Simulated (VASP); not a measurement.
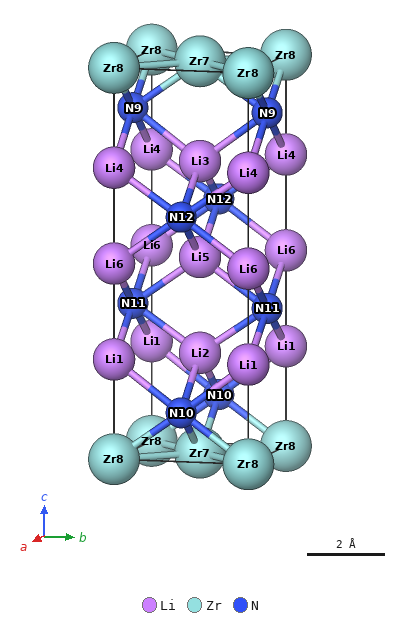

The structure as given in the input (ball-and-stick view of the cell of the calculation, seen slightly off an axis; atoms are numbered from 1 in the order of the input).

**Geometry relaxation of Li$_{3}$ZrN$_{2}$ (part 1 of 6)**

Li$_{3}$ZrN$_{2}$ (P4/nmm, 12 atoms in the cell), computed with Kohn-Sham DFT of a periodic cell, PBE, VASP PAW PBE potentials, recommended, no spin polarisation (VASP 6.6.1).

The structure was built on a prototype by a generator; it need not be a known phase.

OSZICAR
```
N       E                     dE             d eps       ncg     rms          rms(c)
DAV:   1     0.609048098895E+03    0.60905E+03   -0.30534E+04   912   0.177E+03
DAV:   2    -0.480805463971E+01   -0.61386E+03   -0.59278E+03  1052   0.483E+02
DAV:   3    -0.699154222712E+02   -0.65107E+02   -0.64086E+02  1338   0.130E+02
DAV:   4    -0.769607228147E+02   -0.70453E+01   -0.70042E+01  1520   0.423E+01
DAV:   5    -0.776520000970E+02   -0.69128E+00   -0.69114E+00  1426   0.978E+00    0.357E+01
RMM:   6    -0.707822579596E+02    0.68697E+01   -0.63885E+01  1050   0.260E+01    0.265E+01
RMM:   7    -0.672763805094E+02    0.35059E+01   -0.10656E+01  1088   0.164E+01    0.163E+01
RMM:   8    -0.641919767209E+02    0.30844E+01   -0.17479E+00  1188   0.671E+00    0.748E+00
RMM:   9    -0.646597155147E+02   -0.46774E+00   -0.20053E+00  1259   0.517E+00    0.751E+00
RMM:  10    -0.636720882980E+02    0.98763E+00   -0.78661E-01  1220   0.398E+00    0.162E+00
RMM:  11    -0.636505688992E+02    0.21519E-01   -0.27741E-01  1365   0.271E+00    0.768E-01
RMM:  12    -0.636961987347E+02   -0.45630E-01   -0.20407E-01  1370   0.206E+00    0.170E+00
RMM:  13    -0.637019168907E+02   -0.57182E-02   -0.15585E-01  1244   0.198E+00    0.156E+00
RMM:  14    -0.636823273227E+02    0.19590E-01   -0.91044E-02  1218   0.165E+00    0.596E-01
RMM:  15    -0.636860625871E+02   -0.37353E-02   -0.93393E-02  1272   0.147E+00    0.110E-01
RMM:  16    -0.636916253355E+02   -0.55627E-02   -0.64965E-02  1243   0.134E+00    0.216E-01
RMM:  17    -0.636966148848E+02   -0.49895E-02   -0.67774E-02  1166   0.123E+00    0.137E-01
RMM:  18    -0.637004355962E+02   -0.38207E-02   -0.52057E-02  1111   0.116E+00    0.149E-01
RMM:  19    -0.637043636326E+02   -0.39280E-02   -0.53250E-02  1157   0.110E+00    0.151E-01
RMM:  20    -0.637071459431E+02   -0.27823E-02   -0.41691E-02  1065   0.103E+00    0.120E-01
RMM:  21    -0.637100864107E+02   -0.29405E-02   -0.41724E-02  1073   0.979E-01    0.124E-01
RMM:  22    -0.637124434336E+02   -0.23570E-02   -0.35139E-02   984   0.933E-01    0.143E-01
RMM:  23    -0.637148170701E+02   -0.23736E-02   -0.35105E-02   994   0.892E-01    0.153E-01
RMM:  24    -0.637167989489E+02   -0.19819E-02   -0.30587E-02   939   0.857E-01    0.173E-01
RMM:  25    -0.637187780096E+02   -0.19791E-02   -0.30362E-02   853   0.824E-01    0.187E-01
RMM:  26    -0.637204291313E+02   -0.16511E-02   -0.26981E-02   940   0.796E-01    0.190E-01
RMM:  27    -0.637220513662E+02   -0.16222E-02   -0.26547E-02   982   0.768E-01    0.185E-01
RMM:  28    -0.637234780630E+02   -0.14267E-02   -0.23964E-02   937   0.741E-01    0.191E-01
RMM:  29    -0.637249080865E+02   -0.14300E-02   -0.23655E-02   824   0.715E-01    0.202E-01
RMM:  30    -0.637260834257E+02   -0.11753E-02   -0.21682E-02  1061   0.703E-01    0.172E-01
RMM:  31    -0.637272953867E+02   -0.12120E-02   -0.20987E-02   932   0.672E-01    0.175E-01
RMM:  32    -0.637284205527E+02   -0.11252E-02   -0.19925E-02   845   0.650E-01    0.182E-01
RMM:  33    -0.637294937605E+02   -0.10732E-02   -0.18997E-02   808   0.631E-01    0.196E-01
RMM:  34    -0.637305593096E+02   -0.10655E-02   -0.18911E-02   744   0.613E-01    0.203E-01
RMM:  35    -0.637314976569E+02   -0.93835E-03   -0.17365E-02   730   0.597E-01    0.212E-01
RMM:  36    -0.637324475104E+02   -0.94985E-03   -0.17256E-02   737   0.583E-01    0.222E-01
RMM:  37    -0.637332802213E+02   -0.83271E-03   -0.15974E-02   771   0.570E-01    0.231E-01
RMM:  38    -0.637341159156E+02   -0.83569E-03   -0.15894E-02   758   0.556E-01    0.238E-01
RMM:  39    -0.637348464471E+02   -0.73053E-03   -0.14715E-02   771   0.543E-01    0.242E-01
RMM:  40    -0.637355931787E+02   -0.74673E-03   -0.14664E-02   742   0.531E-01    0.247E-01
RMM:  41    -0.637362412936E+02   -0.64811E-03   -0.13602E-02   790   0.519E-01    0.251E-01
RMM:  42    -0.637369238747E+02   -0.68258E-03   -0.13673E-02   730   0.508E-01    0.261E-01
RMM:  43    -0.637375265162E+02   -0.60264E-03   -0.12772E-02   740   0.497E-01    0.271E-01
RMM:  44    -0.637381201767E+02   -0.59366E-03   -0.12716E-02   839   0.489E-01    0.278E-01
RMM:  45    -0.637386907886E+02   -0.57061E-03   -0.12204E-02   876   0.481E-01    0.298E-01
RMM:  46    -0.637392410667E+02   -0.55028E-03   -0.11870E-02   693   0.467E-01    0.308E-01
RMM:  47    -0.637397231331E+02   -0.48207E-03   -0.11351E-02   710   0.458E-01    0.307E-01
RMM:  48    -0.637402271152E+02   -0.50398E-03   -0.11260E-02   692   0.449E-01    0.314E-01
RMM:  49    -0.637406842241E+02   -0.45711E-03   -0.10699E-02   682   0.441E-01    0.320E-01
RMM:  50    -0.637411528118E+02   -0.46859E-03   -0.10956E-02   727   0.435E-01    0.319E-01
RMM:  51    -0.637415389290E+02   -0.38612E-03   -0.10138E-02   848   0.428E-01    0.314E-01
RMM:  52    -0.637419649911E+02   -0.42606E-03   -0.10144E-02   710   0.418E-01    0.317E-01
RMM:  53    -0.637423477994E+02   -0.38281E-03   -0.95839E-03   677   0.410E-01    0.322E-01
RMM:  54    -0.637427313560E+02   -0.38356E-03   -0.97202E-03   839   0.406E-01    0.319E-01
RMM:  55    -0.637430929950E+02   -0.36164E-03   -0.91915E-03   678   0.396E-01    0.324E-01
RMM:  56    -0.637434686002E+02   -0.37561E-03   -0.92779E-03   676   0.390E-01    0.328E-01
RMM:  57    -0.637438065292E+02   -0.33793E-03   -0.88770E-03   724   0.385E-01    0.330E-01
RMM:  58    -0.637441944103E+02   -0.38788E-03   -0.92364E-03   696   0.380E-01    0.332E-01
RMM:  59    -0.637445116674E+02   -0.31726E-03   -0.85543E-03   745   0.374E-01    0.335E-01
RMM:  60    -0.637448805006E+02   -0.36883E-03   -0.88583E-03   660   0.367E-01
   1 F= -.63744881E+02 E0= -.63688837E+02  d E =-.637449E+02
       N       E                     dE             d eps       ncg     rms          rms(c)
DAV:   1    -0.663578379456E+02   -0.26133E+01   -0.12767E+02   992   0.779E+01    0.172E+01
RMM:   2    -0.695355430286E+02   -0.31777E+01   -0.93859E+00  1142   0.167E+01    0.176E+01
RMM:   3    -0.647949891162E+02    0.47406E+01   -0.35250E+00  1203   0.101E+01    0.575E+00
RMM:   4    -0.644200276344E+02    0.37496E+00   -0.13965E+00  1197   0.687E+00    0.256E+00
RMM:   5    -0.644023468881E+02    0.17681E-01   -0.30821E-01  1339   0.321E+00    0.136E+00
RMM:   6    -0.644109596764E+02   -0.86128E-02   -0.16705E-01  1289   0.226E+00    0.472E-01
RMM:   7    -0.644156389440E+02   -0.46793E-02   -0.80802E-02  1399   0.162E+00    0.243E-01
RMM:   8    -0.644208857463E+02   -0.52468E-02   -0.67043E-02  1406   0.126E+00    0.231E-01
RMM:   9    -0.644242485908E+02   -0.33628E-02   -0.46466E-02  1274   0.112E+00    0.117E-01
RMM:  10    -0.644277383364E+02   -0.34897E-02   -0.45210E-02  1180   0.101E+00    0.283E-02
RMM:  11    -0.644304444896E+02   -0.27062E-02   -0.35161E-02  1133   0.934E-01    0.347E-02
RMM:  12    -0.644332379428E+02   -0.27935E-02   -0.35743E-02  1054   0.873E-01    0.412E-02
RMM:  13    -0.644354585303E+02   -0.22206E-02   -0.29392E-02  1093   0.829E-01    0.635E-02
RMM:  14    -0.644377085388E+02   -0.22500E-02   -0.29894E-02  1029   0.785E-01    0.671E-02
RMM:  15    -0.644395134048E+02   -0.18049E-02   -0.24995E-02   948   0.748E-01    0.785E-02
RMM:  16    -0.644413697253E+02   -0.18563E-02   -0.25297E-02   958   0.716E-01    0.962E-02
RMM:  17    -0.644429962146E+02   -0.16265E-02   -0.22155E-02  1056   0.700E-01    0.149E-01
RMM:  18    -0.644446170899E+02   -0.16209E-02   -0.22486E-02   915   0.663E-01    0.163E-01
RMM:  19    -0.644459472297E+02   -0.13301E-02   -0.19384E-02   824   0.639E-01    0.171E-01
RMM:  20    -0.644473139693E+02   -0.13667E-02   -0.19537E-02   816   0.617E-01    0.181E-01
RMM:  21    -0.644484276097E+02   -0.11136E-02   -0.17263E-02   854   0.599E-01    0.173E-01
RMM:  22    -0.644495783879E+02   -0.11508E-02   -0.17222E-02   873   0.580E-01    0.173E-01
RMM:  23    -0.644506026552E+02   -0.10243E-02   -0.15471E-02   725   0.559E-01    0.181E-01
RMM:  24    -0.644516235771E+02   -0.10209E-02   -0.15319E-02   743   0.543E-01    0.188E-01
RMM:  25    -0.644525198875E+02   -0.89631E-03   -0.14044E-02   803   0.529E-01    0.191E-01
RMM:  26    -0.644534147570E+02   -0.89487E-03   -0.13760E-02   710   0.512E-01    0.197E-01
RMM:  27    -0.644542243118E+02   -0.80955E-03   -0.12705E-02   698   0.498E-01    0.205E-01
RMM:  28    -0.644550178202E+02   -0.79351E-03   -0.12432E-02   721   0.485E-01    0.212E-01
RMM:  29    -0.644557453989E+02   -0.72758E-03   -0.11625E-02   703   0.473E-01    0.219E-01
RMM:  30    -0.644564499013E+02   -0.70450E-03   -0.11292E-02   713   0.459E-01    0.226E-01
RMM:  31    -0.644571001644E+02   -0.65026E-03   -0.10640E-02   672   0.448E-01    0.232E-01
RMM:  32    -0.644577369227E+02   -0.63676E-03   -0.10384E-02   692   0.436E-01    0.239E-01
RMM:  33    -0.644583510346E+02   -0.61411E-03   -0.10111E-02   676   0.425E-01    0.244E-01
RMM:  34    -0.644589177197E+02   -0.56669E-03   -0.94993E-03   690   0.414E-01    0.250E-01
RMM:  35    -0.644594762464E+02   -0.55853E-03   -0.93089E-03   671   0.403E-01    0.256E-01
RMM:  36    -0.644599876232E+02   -0.51138E-03   -0.87457E-03   661   0.392E-01    0.262E-01
RMM:  37    -0.644604847151E+02   -0.49709E-03   -0.85199E-03   675   0.382E-01    0.268E-01
RMM:  38    -0.644609301235E+02   -0.44541E-03   -0.79292E-03   648   0.371E-01    0.274E-01
RMM:  39    -0.644613641141E+02   -0.43399E-03   -0.77258E-03   653   0.362E-01    0.279E-01
RMM:  40    -0.644617657369E+02   -0.40162E-03   -0.73271E-03   675   0.353E-01    0.285E-01
RMM:  41    -0.644621579110E+02   -0.39217E-03   -0.71927E-03   658   0.344E-01    0.290E-01
RMM:  42    -0.644625188358E+02   -0.36092E-03   -0.67707E-03   622   0.336E-01    0.295E-01
RMM:  43    -0.644628824499E+02   -0.36361E-03   -0.67448E-03   677   0.328E-01    0.300E-01
RMM:  44    -0.644631968274E+02   -0.31438E-03   -0.62539E-03   648   0.318E-01    0.303E-01
RMM:  45    -0.644635043606E+02   -0.30753E-03   -0.60742E-03   617   0.310E-01    0.308E-01
RMM:  46    -0.644637808454E+02   -0.27648E-03   -0.57092E-03   653   0.304E-01    0.311E-01
RMM:  47    -0.644640526970E+02   -0.27185E-03   -0.56283E-03   628   0.297E-01    0.314E-01
RMM:  48    -0.644642915087E+02   -0.23881E-03   -0.52237E-03   612   0.292E-01    0.318E-01
RMM:  49    -0.644645498865E+02   -0.25838E-03   -0.53396E-03   638   0.287E-01    0.321E-01
RMM:  50    -0.644647622984E+02   -0.21241E-03   -0.48755E-03   620   0.281E-01    0.324E-01
RMM:  51    -0.644649990296E+02   -0.23673E-03   -0.50575E-03   632   0.276E-01    0.327E-01
RMM:  52    -0.644651778728E+02   -0.17884E-03   -0.45837E-03   630   0.271E-01    0.328E-01
RMM:  53    -0.644653917015E+02   -0.21383E-03   -0.47210E-03   595   0.267E-01    0.331E-01
RMM:  54    -0.644655687449E+02   -0.17704E-03   -0.43380E-03   628   0.263E-01    0.333E-01
RMM:  55    -0.644657628145E+02   -0.19407E-03   -0.44542E-03   571   0.259E-01    0.336E-01
RMM:  56    -0.644659321250E+02   -0.16931E-03   -0.41573E-03   623   0.257E-01    0.339E-01
RMM:  57    -0.644659705876E+02   -0.38463E-04   -0.46795E-03  1011   0.269E-01    0.305E-01
RMM:  58    -0.644660921571E+02   -0.12157E-03   -0.37444E-03   654   0.245E-01    0.304E-01
RMM:  59    -0.644662515334E+02   -0.15938E-03   -0.40648E-03   703   0.242E-01    0.303E-01
RMM:  60    -0.644663806853E+02   -0.12915E-03   -0.37525E-03   734   0.238E-01
   2 F= -.64466381E+02 E0= -.64398084E+02  d E =-.721500E+00
       N       E                     dE             d eps       ncg     rms          rms(c)
DAV:   1    -0.646464523656E+02   -0.18020E+00   -0.72544E+00  1104   0.182E+01    0.401E+00
RMM:   2    -0.649365194940E+02   -0.29007E+00   -0.58575E-01  1139   0.389E+00    0.473E+00
RMM:   3    -0.645548962273E+02    0.38162E+00   -0.17585E-01  1181   0.220E+00    0.162E+00
RMM:   4    -0.645201187564E+02    0.34777E-01   -0.63610E-02  1190   0.150E+00    0.566E-01
RMM:   5    -0.645204780768E+02   -0.35932E-03   -0.17632E-02  1336   0.766E-01    0.338E-01
RMM:   6    -0.645209698153E+02   -0.49174E-03   -0.10015E-02  1275   0.538E-01    0.108E-01
RMM:   7    -0.645214131262E+02   -0.44331E-03   -0.56171E-03  1160   0.395E-01    0.564E-02
RMM:   8    -0.645217886463E+02   -0.37552E-03   -0.46934E-03  1019   0.330E-01    0.340E-02
RMM:   9    -0.645220545727E+02   -0.26593E-03   -0.35033E-03   961   0.304E-01    0.192E-02
RMM:  10    -0.645223190978E+02   -0.26453E-03   -0.33845E-03   892   0.279E-01    0.810E-03
RMM:  11    -0.645225043050E+02   -0.18521E-03   -0.25509E-03   809   0.261E-01    0.128E-02
RMM:  12    -0.645227061979E+02   -0.20189E-03   -0.26823E-03   775   0.247E-01    0.151E-02
RMM:  13    -0.645228529574E+02   -0.14676E-03   -0.21121E-03   772   0.235E-01    0.108E-02
RMM:  14    -0.645230070277E+02   -0.15407E-03   -0.21719E-03   700   0.225E-01    0.116E-02
RMM:  15    -0.645231177898E+02   -0.11076E-03   -0.17095E-03   769   0.217E-01    0.157E-02
RMM:  16    -0.645232401848E+02   -0.12239E-03   -0.18062E-03   657   0.209E-01    0.167E-02
RMM:  17    -0.645233291067E+02   -0.88922E-04   -0.14591E-03   613   0.203E-01    0.159E-02
RMM:  18    -0.645234225575E+02   -0.93451E-04   -0.14892E-03   604   0.197E-01    0.173E-02
RMM:  19    -0.645234910621E+02   -0.68505E-04   -0.12312E-03   622   0.194E-01    0.182E-02
RMM:  20    -0.645235710305E+02   -0.79968E-04   -0.13350E-03   599   0.189E-01    0.189E-02
RMM:  21    -0.645236279615E+02   -0.56931E-04   -0.10901E-03   584   0.185E-01    0.191E-02
RMM:  22    -0.645236961265E+02   -0.68165E-04   -0.12040E-03   632   0.182E-01    0.208E-02
RMM:  23    -0.645237434807E+02   -0.47354E-04   -0.97976E-04   572   0.178E-01
   3 F= -.64523743E+02 E0= -.64454535E+02  d E =-.778863E+00
       N       E                     dE             d eps       ncg     rms          rms(c)
DAV:   1    -0.649236908111E+02   -0.39999E+00   -0.27387E+01   966   0.357E+01    0.734E+00
RMM:   2    -0.656870897628E+02   -0.76340E+00   -0.21734E+00  1144   0.758E+00    0.786E+00
RMM:   3    -0.645960117022E+02    0.10911E+01   -0.64753E-01  1189   0.427E+00    0.261E+00
RMM:   4    -0.645096736480E+02    0.86338E-01   -0.25233E-01  1201   0.291E+00    0.103E+00
RMM:   5    -0.645111406903E+02   -0.14670E-02   -0.67525E-02  1335   0.140E+00    0.588E-01
RMM:   6    -0.645139841490E+02   -0.28435E-02   -0.30885E-02  1283   0.989E-01    0.205E-01
RMM:   7    -0.645154743004E+02   -0.14902E-02   -0.19037E-02  1307   0.700E-01    0.107E-01
RMM:   8    -0.645165490352E+02   -0.10747E-02   -0.12437E-02  1207   0.567E-01    0.718E-02
RMM:   9    -0.645175029342E+02   -0.95390E-03   -0.11017E-02  1091   0.508E-01    0.519E-02
RMM:  10    -0.645181853184E+02   -0.68238E-03   -0.82308E-03  1028   0.461E-01    0.146E-02
RMM:  11    -0.645189213982E+02   -0.73608E-03   -0.84518E-03   962   0.427E-01    0.224E-02
RMM:  12    -0.645194578837E+02   -0.53649E-03   -0.64301E-03   941   0.398E-01    0.262E-02
RMM:  13    -0.645200223443E+02   -0.56446E-03   -0.66861E-03   921   0.374E-01    0.361E-02
RMM:  14    -0.645204101132E+02   -0.38777E-03   -0.47541E-03   865   0.350E-01    0.372E-02
RMM:  15    -0.645208345078E+02   -0.42439E-03   -0.50815E-03   794   0.333E-01    0.428E-02
RMM:  16    -0.645211520926E+02   -0.31758E-03   -0.39946E-03   794   0.318E-01    0.450E-02
RMM:  17    -0.645215073406E+02   -0.35525E-03   -0.43042E-03   735   0.305E-01    0.492E-02
RMM:  18    -0.645217690365E+02   -0.26170E-03   -0.33507E-03   770   0.294E-01    0.518E-02
RMM:  19    -0.645220739241E+02   -0.30489E-03   -0.37092E-03   696   0.282E-01    0.539E-02
RMM:  20    -0.645222886868E+02   -0.21476E-03   -0.27669E-03   676   0.272E-01    0.553E-02
RMM:  21    -0.645225497864E+02   -0.26110E-03   -0.31900E-03   656   0.263E-01    0.595E-02
RMM:  22    -0.645227377491E+02   -0.18796E-03   -0.24415E-03   684   0.254E-01    0.620E-02
RMM:  23    -0.645229560917E+02   -0.21834E-03   -0.26830E-03   635   0.246E-01    0.655E-02
RMM:  24    -0.645231199480E+02   -0.16386E-03   -0.21349E-03   665   0.239E-01    0.682E-02
RMM:  25    -0.645233069000E+02   -0.18695E-03   -0.23240E-03   617   0.231E-01    0.713E-02
RMM:  26    -0.645234462652E+02   -0.13937E-03   -0.18371E-03   635   0.225E-01    0.735E-02
RMM:  27    -0.645236121327E+02   -0.16587E-03   -0.20709E-03   622   0.218E-01    0.765E-02
RMM:  28    -0.645237321551E+02   -0.12002E-03   -0.15907E-03   603   0.212E-01    0.789E-02
RMM:  29    -0.645238741827E+02   -0.14203E-03   -0.17933E-03   621   0.206E-01    0.821E-02
RMM:  30    -0.645239808513E+02   -0.10667E-03   -0.14264E-03   628   0.200E-01    0.846E-02
RMM:  31    -0.645241043719E+02   -0.12352E-03   -0.15712E-03   601   0.195E-01    0.872E-02
RMM:  32    -0.645241975705E+02   -0.93199E-04   -0.12571E-03   613   0.190E-01    0.895E-02
RMM:  33    -0.645243055027E+02   -0.10793E-03   -0.13839E-03   610   0.185E-01    0.920E-02
RMM:  34    -0.645243910106E+02   -0.85508E-04   -0.11514E-03   608   0.180E-01    0.944E-02
RMM:  35    -0.645244831956E+02   -0.92185E-04   -0.11997E-03   586   0.174E-01    0.966E-02
RMM:  36    -0.645245548195E+02   -0.71624E-04   -0.98465E-04   595   0.170E-01
   4 F= -.64524555E+02 E0= -.64456321E+02  d E =-.779674E+00
       N       E                     dE             d eps       ncg     rms          rms(c)
DAV:   1    -0.646870220585E+02   -0.16254E+00   -0.95115E+00  1004   0.210E+01    0.444E+00
RMM:   2    -0.648771685712E+02   -0.19015E+00   -0.83656E-01  1131   0.441E+00    0.348E+00
RMM:   3    -0.645785845272E+02    0.29858E+00   -0.18715E-01  1159   0.238E+00    0.185E+00
RMM:   4    -0.645473873189E+02    0.31197E-01   -0.61912E-02  1185   0.137E+00    0.888E-01
RMM:   5    -0.645407387581E+02    0.66486E-02   -0.21687E-02  1304   0.714E-01    0.397E-01
RMM:   6    -0.645426367630E+02   -0.18980E-02   -0.70753E-03  1230   0.427E-01    0.249E-01
RMM:   7    -0.645426213836E+02    0.15379E-04   -0.59717E-03  1220   0.350E-01    0.115E-01
RMM:   8    -0.645426697584E+02   -0.48375E-04   -0.22914E-03  1048   0.244E-01    0.273E-02
RMM:   9    -0.645428697929E+02   -0.20003E-03   -0.20954E-03   958   0.202E-01    0.335E-02
RMM:  10    -0.645429433697E+02   -0.73577E-04   -0.10548E-03   923   0.184E-01    0.181E-02
RMM:  11    -0.645430651104E+02   -0.12174E-03   -0.13874E-03   853   0.165E-01    0.509E-03
RMM:  12    -0.645431185580E+02   -0.53448E-04   -0.67416E-04   735   0.150E-01
   5 F= -.64543119E+02 E0= -.64473714E+02  d E =-.798238E+00
       N       E                     dE             d eps       ncg     rms          rms(c)
DAV:   1    -0.651250479877E+02   -0.58198E+00   -0.20720E+02   912   0.826E+01    0.425E+00
RMM:   2    -0.663081829857E+02   -0.11831E+01   -0.61342E+00  1104   0.118E+01    0.839E+00
```

The PBE cell relaxation behind this (12 atoms in its input) took 10 min of wall time on 2 MPI ranks of Intel Xeon Platinum 8259CL (Skylake/Cascade Lake). The command was `mpirun -np 2 vasp_std > vasp.out`. The host was shared, so the time is rough.
